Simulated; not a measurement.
# Molecular dynamics of BNH2ClF (part 2 of 2)

BNH2ClF; RKS BHLYP/6-31G*. One setting was made poor on purpose. It belongs to a series of runs on one base structure; here: dynamics from the start.

Geometry of the input (Å):
```
B  -0.0162  0.0111  0.0805
N  -0.0161  -0.0014  1.4644
H  -0.8489  -0.0819  2.0117
H  0.8331  0.0706  1.9904
F  1.1116  0.1194  -0.5978
Cl -1.5311  -0.1179  -0.8291
```

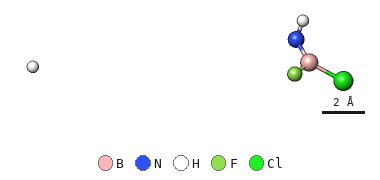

**Figure 1.** The geometry at step 26 of the log (ball-and-stick view, seen at a tilt).

Trajectory as extended XYZ, continued:
```
6
Properties=species:S:1:pos:R:3:forces:R:3 step=12 time_fs=36.0 energy=-17429.52713 temperature=4404.6
B    -0.0718    0.0427    0.0070    4.1887   0.4504  -0.3187
N    -0.4630    0.1208    1.3607    1.7583  -0.2161   0.0756
H     0.0703    0.7793    1.9083    0.0734   0.3840   0.3301
H     4.1439   -2.6987    4.5953   -0.0618   0.0368  -0.0482
F     1.2687    0.1557   -0.6574   -4.5888  -0.4139   2.3217
Cl   -1.5421   -0.1410   -0.8050   -1.3698  -0.2411  -2.3604
6
Properties=species:S:1:pos:R:3:forces:R:3 step=13 time_fs=39.0 energy=-17429.31897 temperature=3980.7
B    -0.1139    0.0638    0.0326    5.3562   0.1395  -1.8626
N    -0.4669    0.1352    1.3514    1.8081   0.5691   2.1056
H     0.1114    0.7878    1.8955   -0.4317  -0.1773  -0.0402
H     4.5679   -2.9462    4.8783   -0.0509   0.0302  -0.0400
F     1.2560    0.1487   -0.6568   -4.6951  -0.2570   2.4970
Cl   -1.5341   -0.1426   -0.8171   -1.9866  -0.3045  -2.6597
6
Properties=species:S:1:pos:R:3:forces:R:3 step=14 time_fs=42.0 energy=-17429.50310 temperature=4270.6
B    -0.1128    0.0859    0.0432    4.7229  -0.2177  -2.5141
N    -0.4595    0.1530    1.3551    0.9713  -0.1048   1.7051
H     0.1152    0.7810    1.8794    0.2391   0.6101   0.7061
H     4.9846   -3.1893    5.1560   -0.0437   0.0259  -0.0340
F     1.2219    0.1406   -0.6449   -4.2620  -0.0855   2.4157
Cl   -1.5311   -0.1449   -0.8356   -1.6274  -0.2281  -2.2788
6
Properties=species:S:1:pos:R:3:forces:R:3 step=15 time_fs=45.0 energy=-17429.96155 temperature=5014.5
B    -0.0738    0.1061    0.0336    2.2869  -0.4367  -1.3970
N    -0.4463    0.1700    1.3693    1.8998   0.8582   1.5010
H     0.1395    0.8265    1.9240   -0.6786  -0.4702  -0.3327
H     5.3944   -3.4285    5.4287   -0.0384   0.0229  -0.0291
F     1.1686    0.1322   -0.6220   -2.7285   0.0807   1.7268
Cl   -1.5320   -0.1478   -0.8596   -0.7411  -0.0549  -1.4690
6
Properties=species:S:1:pos:R:3:forces:R:3 step=16 time_fs=48.0 energy=-17430.06528 temperature=5061.5
B    -0.0169    0.1226    0.0129   -3.2276  -0.5634   1.8630
N    -0.4214    0.1922    1.3927    0.9275  -0.6678  -1.2760
H     0.1054    0.8314    1.9396    0.4927   0.9067   0.7358
H     5.7976   -3.6638    5.6968   -0.0343   0.0206  -0.0253
F     1.1034    0.1242   -0.5915    1.7429   0.1818  -0.5824
Cl   -1.5347   -0.1507   -0.8869    0.0987   0.1221  -0.7152
6
Properties=species:S:1:pos:R:3:forces:R:3 step=17 time_fs=51.0 energy=-17429.53369 temperature=4221.5
B     0.0137    0.1345    0.0073   -9.5687  -0.3217   5.4048
N    -0.3909    0.2101    1.4080    1.9451   0.9608  -0.0895
H     0.1138    0.9140    2.0183   -0.8141  -0.9383  -1.1134
H     6.1945   -3.8953    5.9603   -0.0308   0.0188  -0.0225
F     1.0466    0.1171   -0.5639    7.9955   0.0629  -4.0124
Cl   -1.5372   -0.1534   -0.9158    0.4730   0.2175  -0.1671
6
Properties=species:S:1:pos:R:3:forces:R:3 step=18 time_fs=54.0 energy=-17429.90458 temperature=4648.2
B    -0.0325    0.1437    0.0450   -6.1737  -0.3043   2.8991
N    -0.3488    0.2338    1.4226   -0.0865  -1.2698  -1.3591
H     0.0524    0.9154    2.0008    0.6185   1.2942   0.8374
H     6.5850   -4.1230    6.2195   -0.0276   0.0169  -0.0202
F     1.0268    0.1103   -0.5548    5.2879   0.0271  -2.5520
Cl   -1.5385   -0.1555   -0.9448    0.3813   0.2358   0.1948
6
Properties=species:S:1:pos:R:3:forces:R:3 step=19 time_fs=57.0 energy=-17430.08980 temperature=4957.6
B    -0.1276    0.1504    0.1054    0.5292  -0.5720  -2.9890
N    -0.3076    0.2493    1.4287    0.3825   1.6641   3.4089
H     0.0446    1.0277    2.0552   -0.7305  -1.4855  -1.3549
H     6.9693   -4.3471    6.4744   -0.0251   0.0153  -0.0185
F     1.0312    0.1038   -0.5574   -0.1922   0.1897   0.5194
Cl   -1.5388   -0.1570   -0.9730    0.0361   0.1884   0.4342
6
Properties=species:S:1:pos:R:3:forces:R:3 step=20 time_fs=60.0 energy=-17429.74137 temperature=4385.6
B    -0.2175    0.1524    0.1413    3.1576  -0.7591  -4.7206
N    -0.2645    0.2750    1.4557   -1.3270  -2.4696   0.3544
H    -0.0258    1.0115    1.9929    0.8791   2.8231   2.1752
H     7.3475   -4.5675    6.7251   -0.0231   0.0144  -0.0173
F     1.0347    0.0981   -0.5576   -2.4045   0.2607   1.7030
Cl   -1.5390   -0.1580   -0.9999   -0.2822   0.1306   0.5053
6
Properties=species:S:1:pos:R:3:forces:R:3 step=21 time_fs=63.0 energy=-17429.21550 temperature=3892.1
B    -0.2811    0.1484    0.1392    4.3650  -0.1577  -3.2974
N    -0.2300    0.2852    1.4847    0.1707   3.6437   3.8439
H    -0.0200    1.2374    2.1177   -0.8324  -3.7693  -2.7946
H     7.7195   -4.7842    6.9716   -0.0213   0.0134  -0.0158
F     1.0272    0.0937   -0.5501   -3.0434   0.2394   1.8652
Cl   -1.5400   -0.1587   -1.0253   -0.6387   0.0305   0.3988
6
Properties=species:S:1:pos:R:3:forces:R:3 step=22 time_fs=66.0 energy=-17429.48610 temperature=3753.4
B    -0.3092    0.1431    0.1107    5.0169   0.3067   0.2172
N    -0.1949    0.3177    1.5370   -1.3601  -3.4886  -3.6135
H    -0.0857    1.1378    2.0017    0.3656   3.0101   1.4560
H     8.0855   -4.9974    7.2138   -0.0199   0.0127  -0.0143
F     1.0059    0.0905   -0.5342   -3.1149   0.1867   1.6745
Cl   -1.5425   -0.1593   -1.0494   -0.8876  -0.0276   0.2801
6
Properties=species:S:1:pos:R:3:forces:R:3 step=23 time_fs=69.0 energy=-17429.57016 temperature=3689.5
B    -0.2969    0.1404    0.0843    4.0807   0.5725   1.4308
N    -0.1686    0.3283    1.5664   -0.9777   1.1510  -1.6919
H    -0.1192    1.2972    2.0118   -0.1854  -1.8608  -1.2409
H     8.4454   -5.2069    7.4520   -0.0184   0.0118  -0.0130
F     0.9708    0.0881   -0.5108   -2.1716   0.1066   1.0476
Cl   -1.5471   -0.1600   -1.0725   -0.7276   0.0188   0.4675
6
Properties=species:S:1:pos:R:3:forces:R:3 step=24 time_fs=72.0 energy=-17429.68130 temperature=3666.4
B    -0.2521    0.1422    0.0696    0.5926   0.4475   2.6087
N    -0.1486    0.3459    1.5850   -1.0685  -1.0298  -3.0940
H    -0.1682    1.2953    1.9154   -0.1095   0.4356  -0.0224
H     8.7993   -5.4128    7.6861   -0.0171   0.0110  -0.0120
F     0.9262    0.0863   -0.4830    0.7879  -0.0362  -0.4292
Cl   -1.5534   -0.1606   -1.0942   -0.1854   0.1720   0.9490
6
Properties=species:S:1:pos:R:3:forces:R:3 step=25 time_fs=75.0 energy=-17429.40464 temperature=3116.1
B    -0.2032    0.1476    0.0760   -4.8625   0.3047   4.0931
N    -0.1355    0.3569    1.5843   -1.0156  -0.8095  -2.8104
H    -0.2260    1.3308    1.8184   -0.1468   0.4895   0.2270
H     9.1474   -5.6152    7.9163   -0.0159   0.0102  -0.0111
F     0.8858    0.0843   -0.4575    5.7271  -0.3175  -2.8925
Cl   -1.5601   -0.1608   -1.1133    0.3137   0.3226   1.3939
6
Properties=species:S:1:pos:R:3:forces:R:3 step=26 time_fs=78.0 energy=-17429.29888 temperature=2920.5
B    -0.1937    0.1554    0.1149   -5.6451  -0.0513   2.9058
N    -0.1287    0.3628    1.5663   -1.4830   2.0012  -1.1899
H    -0.2956    1.4076    1.7420    0.2243  -1.9758  -0.0432
H     9.4897   -5.8142    8.1426   -0.0148   0.0094  -0.0104
F     0.8719    0.0809   -0.4455    6.3831  -0.4031  -3.3868
Cl   -1.5660   -0.1602   -1.1288    0.5355   0.4197   1.7245
6
Properties=species:S:1:pos:R:3:forces:R:3 step=27 time_fs=81.0 energy=-17429.45201 temperature=3088.9
B    -0.2293    0.1626    0.1765   -1.1548  -1.1398  -2.0595
N    -0.1312    0.3810    1.5412   -0.7865  -1.9474  -0.0256
H    -0.3451    1.3144    1.6629   -0.6276   2.6922   1.1610
H     9.8264   -6.0099    8.3652   -0.0138   0.0087  -0.0099
F     0.8871    0.0757   -0.4489    1.9945  -0.0972  -1.0793
Cl   -1.5704   -0.1585   -1.1399    0.5881   0.4835   2.0132
6
Properties=species:S:1:pos:R:3:forces:R:3 step=28 time_fs=84.0 energy=-17429.09658 temperature=2660.7
B    -0.2738    0.1607    0.2209    1.4312  -1.5476  -6.6480
N    -0.1386    0.3869    1.5163   -2.0600   4.2150   3.9682
H    -0.4477    1.4528    1.6842    0.8967  -3.1909  -0.0272
H    10.1575   -6.2022    8.5840   -0.0129   0.0081  -0.0094
F     0.9113    0.0701   -0.4573   -0.8288   0.0517   0.5635
Cl   -1.5734   -0.1558   -1.1460    0.5739   0.4637   2.1528
6
Properties=species:S:1:pos:R:3:forces:R:3 step=29 time_fs=87.0 energy=-17429.28174 temperature=2671.5
B    -0.3062    0.1464    0.2117    2.6866  -1.2947  -5.7991
N    -0.1585    0.4187    1.5162   -0.5370  -1.3259   1.4463
H    -0.4722    1.3163    1.7029   -0.7413   2.1984   1.1413
H    10.4833   -6.3914    8.7992   -0.0122   0.0077  -0.0089
F     0.9313    0.0649   -0.4629   -1.9308   0.0271   1.1265
Cl   -1.5750   -0.1519   -1.1467    0.5346   0.3874   2.0940
6
Properties=species:S:1:pos:R:3:forces:R:3 step=30 time_fs=90.0 energy=-17429.57901 temperature=3029.8
B    -0.3168    0.1220    0.1563    3.0272   0.2228  -2.3060
N    -0.1814    0.4419    1.5249   -1.6074   0.9100  -0.1389
H    -0.5598    1.3698    1.8190    0.3608  -1.1976  -0.2791
H    10.8039   -6.5776    9.0109   -0.0115   0.0073  -0.0082
F     0.9423    0.0598   -0.4634   -2.1027  -0.1466   1.0522
Cl   -1.5752   -0.1472   -1.1423    0.3335   0.2041   1.6801
6
Properties=species:S:1:pos:R:3:forces:R:3 step=31 time_fs=93.0 energy=-17429.65930 temperature=3084.0
B    -0.3031    0.0997    0.0832    2.3869   1.5561   1.2187
N    -0.2140    0.4705    1.5327   -0.7765  -1.1894  -2.3906
H    -0.6155    1.3200    1.9098   -0.2293  -0.0248  -0.3329
H    11.1194   -6.7607    9.2192   -0.0108   0.0069  -0.0076
F     0.9436    0.0541   -0.4591   -1.3576  -0.3385   0.4873
Cl   -1.5746   -0.1420   -1.1339   -0.0127  -0.0102   1.0251
6
Properties=species:S:1:pos:R:3:forces:R:3 step=32 time_fs=96.0 energy=-17429.53414 temperature=2806.6
B    -0.2705    0.0901    0.0208    0.2363   2.2863   3.6400
N    -0.2509    0.4913    1.5257    0.0651  -2.2338  -3.3410
H    -0.6901    1.2688    1.9709   -0.6221   0.5861  -0.3124
H    11.4298   -6.9408    9.4242   -0.0102   0.0065  -0.0071
F     0.9388    0.0470   -0.4526    0.6028  -0.4882  -0.4544
Cl   -1.5740   -0.1369   -1.1232   -0.2718  -0.1568   0.4748
6
Properties=species:S:1:pos:R:3:forces:R:3 step=33 time_fs=99.0 energy=-17429.41626 temperature=2622.3
B    -0.2364    0.0989   -0.0118   -2.4701   2.4198   4.7232
N    -0.2870    0.4982    1.4982   -0.8214  -0.2624  -1.9087
H    -0.8169    1.2683    2.0045    0.6951  -1.3837  -1.6921
H    11.7355   -7.1181    9.6259   -0.0096   0.0061  -0.0067
F     0.9367    0.0377   -0.4483    2.8966  -0.5927  -1.3415
Cl   -1.5742   -0.1322   -1.1113   -0.2905  -0.1871   0.2256
6
Properties=species:S:1:pos:R:3:forces:R:3 step=34 time_fs=102.0 energy=-17429.65274 temperature=3073.0
B    -0.2225    0.1268   -0.0063   -2.5665   1.9396   4.1968
N    -0.3276    0.5033    1.4592    1.9741  -3.4289  -3.8709
H    -0.8826    1.1495    1.8928   -1.9744   2.1398   0.7782
H    12.0364   -7.2927    9.8245   -0.0091   0.0058  -0.0064
F     0.9478    0.0259   -0.4502    2.7845  -0.5320  -1.2900
Cl   -1.5750   -0.1281   -1.0991   -0.2085  -0.1242   0.1922
6
Properties=species:S:1:pos:R:3:forces:R:3 step=35 time_fs=105.0 energy=-17429.75836 temperature=3507.5
B    -0.2293    0.1699    0.0327   -0.1664   0.5036   0.3263
N    -0.3556    0.4872    1.3970   -2.9039   2.2324   1.7652
H    -1.1166    1.2153    1.8491    2.7061  -2.6052  -2.0481
H    12.3327   -7.4645   10.0200   -0.0087   0.0054  -0.0062
F     0.9715    0.0118   -0.4578    0.5032  -0.1368  -0.3146
Cl   -1.5763   -0.1243   -1.0866   -0.1302   0.0006   0.2773
6
Properties=species:S:1:pos:R:3:forces:R:3 step=36 time_fs=108.0 energy=-17429.85945 temperature=3206.3
B    -0.2373    0.2165    0.0738    2.5962  -1.4771  -4.6077
N    -0.4011    0.4851    1.3463    0.7655  -0.7428   2.6355
H    -1.1159    1.0573    1.6307   -1.9198   1.7141   1.0854
H    12.6245   -7.6336   10.2125   -0.0083   0.0052  -0.0060
F     0.9971   -0.0028   -0.4668   -1.3516   0.3766   0.5377
Cl   -1.5779   -0.1206   -1.0736   -0.0818   0.1239   0.3551
6
Properties=species:S:1:pos:R:3:forces:R:3 step=37 time_fs=111.0 energy=-17429.65435 temperature=2723.6
B    -0.2245    0.2506    0.0775    3.5940  -2.4082  -7.2369
N    -0.4413    0.4784    1.3126   -2.6354   1.9625   5.9072
H    -1.2795    1.0480    1.5080    0.9168  -0.4073   0.2962
H    12.9118   -7.8002   10.4020   -0.0080   0.0049  -0.0058
F     1.0162   -0.0154   -0.4733   -1.8184   0.6848   0.8126
Cl   -1.5797   -0.1166   -1.0599   -0.0491   0.1633   0.2267
6
Properties=species:S:1:pos:R:3:forces:R:3 step=38 time_fs=114.0 energy=-17430.00109 temperature=3128.9
B    -0.1831    0.2652    0.0235    1.4839  -1.5375  -2.3996
N    -0.4973    0.4839    1.3157   -0.8059   0.6641   1.6833
H    -1.3626    1.0040    1.4122    0.2131   0.1209   0.4068
H    13.1948   -7.9642   10.5886   -0.0076   0.0046  -0.0054
F     1.0269   -0.0248   -0.4759   -0.9218   0.6254   0.4274
Cl   -1.5816   -0.1122   -1.0458    0.0383   0.1225  -0.1125
6
Properties=species:S:1:pos:R:3:forces:R:3 step=39 time_fs=117.0 energy=-17429.89356 temperature=2909.4
B    -0.1304    0.2672   -0.0490   -2.5901  -0.2805   2.5339
N    -0.5574    0.4935    1.3291    1.8165  -0.6123  -1.7629
H    -1.4264    0.9708    1.3524   -0.7893   0.7369   0.2371
H    13.4736   -8.1257   10.7724   -0.0072   0.0044  -0.0050
F     1.0332   -0.0312   -0.4766    1.4058   0.1103  -0.4884
Cl   -1.5834   -0.1077   -1.0321    0.1643   0.0412  -0.5147
6
Properties=species:S:1:pos:R:3:forces:R:3 step=40 time_fs=120.0 energy=-17429.45142 temperature=2184.3
B    -0.0991    0.2670   -0.1004   -5.1012   0.4759   4.5342
N    -0.6057    0.4991    1.3315   -0.2155   0.6896  -2.6787
H    -1.5569    1.0012    1.3137    2.2016  -0.8031   0.0366
H    13.7482   -8.2848   10.9535   -0.0069   0.0042  -0.0048
F     1.0458   -0.0370   -0.4795    2.9209  -0.2895  -0.9904
Cl   -1.5848   -0.1030   -1.0199    0.2010  -0.0771  -0.8970
```

Key numbers:

| quantity | value |
| --- | --- |
| outcome | finished |
| mean temperature over the second half | 3149 K |
| trajectory | 40 steps, 120 fs |
| ensemble | nvt_nose_hoover |
| temperature in the input | 3000.0 K |
| time step | 3.0 fs |
| potential energy (last step) | −17429.4516 eV |
| mean-field energy (last step) | −17429.4516 eV |
| largest force (length of the vector) (last step) | 6.842 eV/Å |
| hardware | 1 thread of Intel Xeon (Sapphire Rapids), 16 GiB of memory available, shared host |
| wall time | 77 s |
| peak memory | 0.14 GiB |

Remarks:

A deliberately poor setting: time step. So short a trajectory is not equilibrated.
